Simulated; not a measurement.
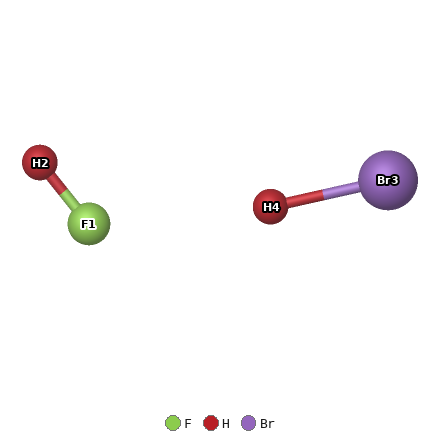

The system is the pair FH···BrH; the picture shows the reference structure. The turn is about an axis along (−0.84, 0.43, −0.33) in the frame of the relaxed pair, normal to the line between the partners. Coordinates scanned: (1) distance Br3···F1; (2) turn of F1, H2 about its own atom F1. The scan uses a 13 × 12 grid. Points are written as (first, second). Energies: eV, counted from the lowest grid point. Energies and slopes of some neighbouring points disagree (a jump in structure or state, or too coarse a mesh). These are results of an electronic-structure code, RHF-MP2, frozen core/def2-TZVPD, not measurements.

Its coordinates:

```xyz
4

F     0.3898   -0.2041   -1.2450
H     0.8855    0.5007   -1.5841
Br   -0.8646   -0.0739    2.0821
H    -0.4108   -0.2227    0.7471
```

Range: distance Br3···F1 from 2.989 to 4.389 Å; turn of F1, H2 about its own atom F1 from −180 to 150°.

Q: What will the energy surface look like?

A: The lowest grid point is at (3.519 Å, 0°). Some other grid points that lie below all their computed neighbours, which need not make them true minima: (3.647 Å, 90°) (0.006 eV higher). The highest grid point, (2.989 Å, −120°), lies 3.53 eV above the lowest. At the highest point the unbonded atoms H2···H4 come to 0.66 Å, against 2.73 Å at the lowest; the sum of their van der Waals radii is about 2.4 Å.

| second ↓, first → | 2.989 | 3.032 | 3.103 | 3.190 | 3.290 | 3.400 | 3.519 | 3.647 | 3.782 | 3.925 | 4.073 | 4.228 | 4.389 |
| --- | --- | --- | --- | --- | --- | --- | --- | --- | --- | --- | --- | --- | --- |
| 150 | 0.29 | 0.24 | 0.18 | 0.13 | 0.09 | 0.07 | 0.05 | 0.05 | 0.05 | 0.05 | 0.06 | 0.07 | 0.07 |
| 120 | 0.19 | 0.15 | 0.10 | 0.06 | 0.03 | 0.01 | 0.01 | 0.01 | 0.01 | 0.02 | 0.03 | 0.04 | 0.05 |
| 90 | 0.20 | 0.16 | 0.11 | 0.06 | 0.03 | 0.01 | 0.01 | 0.01 | 0.01 | 0.02 | 0.03 | 0.04 | 0.05 |
| 60 | 0.22 | 0.18 | 0.13 | 0.08 | 0.04 | 0.02 | 0.01 | 0.01 | 0.01 | 0.02 | 0.03 | 0.04 | 0.05 |
| 30 | 0.21 | 0.17 | 0.12 | 0.07 | 0.04 | 0.02 | 0.01 | 0.01 | 0.01 | 0.02 | 0.03 | 0.04 | 0.05 |
| 0 | 0.19 | 0.15 | 0.10 | 0.05 | 0.02 | 0.01 | 0.00 | 0.00 | 0.01 | 0.02 | 0.03 | 0.04 | 0.05 |
| −30 | 0.22 | 0.18 | 0.13 | 0.08 | 0.05 | 0.03 | 0.02 | 0.02 | 0.03 | 0.03 | 0.04 | 0.05 | 0.06 |
| −60 | 0.47 | 0.41 | 0.34 | 0.26 | 0.21 | 0.16 | 0.13 | 0.12 | 0.11 | 0.10 | 0.10 | 0.10 | 0.10 |
| −90 | 1.39 | 1.24 | 1.03 | 0.82 | 0.65 | 0.51 | 0.41 | 0.33 | 0.28 | 0.24 | 0.21 | 0.19 | 0.18 |
| −120 | 3.53 | 3.00 | 2.32 | 1.73 | 1.28 | 0.95 | 0.72 | 0.55 | 0.44 | 0.36 | 0.30 | 0.26 | 0.23 |
| −150 | 1.97 | 1.73 | 1.40 | 1.10 | 0.85 | 0.66 | 0.52 | 0.41 | 0.34 | 0.28 | 0.24 | 0.22 | 0.20 |
| −180 | 0.68 | 0.61 | 0.50 | 0.40 | 0.31 | 0.25 | 0.20 | 0.17 | 0.15 | 0.14 | 0.13 | 0.13 | 0.12 |

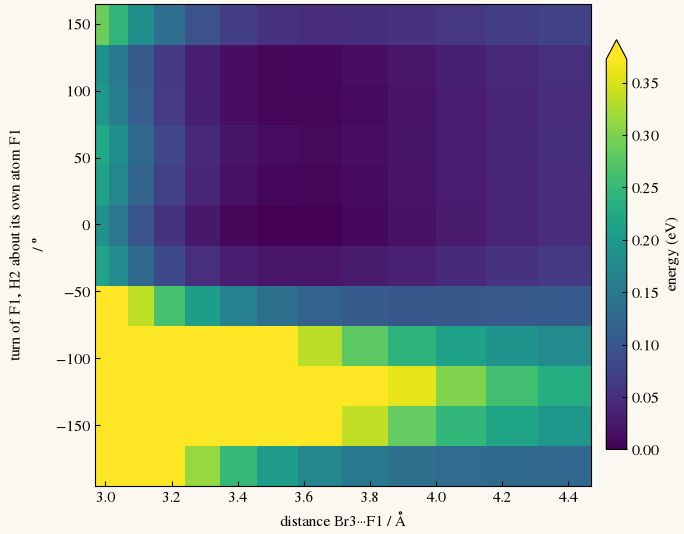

Drawn: one coloured cell a grid point, one colour for all values above the top of the scale.

Each point was launched as `dft run input.yaml --threads 1 --pin off --max-ram 2560MiB --backend cpu --events-out ev --progress --plain --runs-dir out`. The whole map (156 points run) took 7.9 min on 1 thread of Arm Neoverse V2, on a shared host.
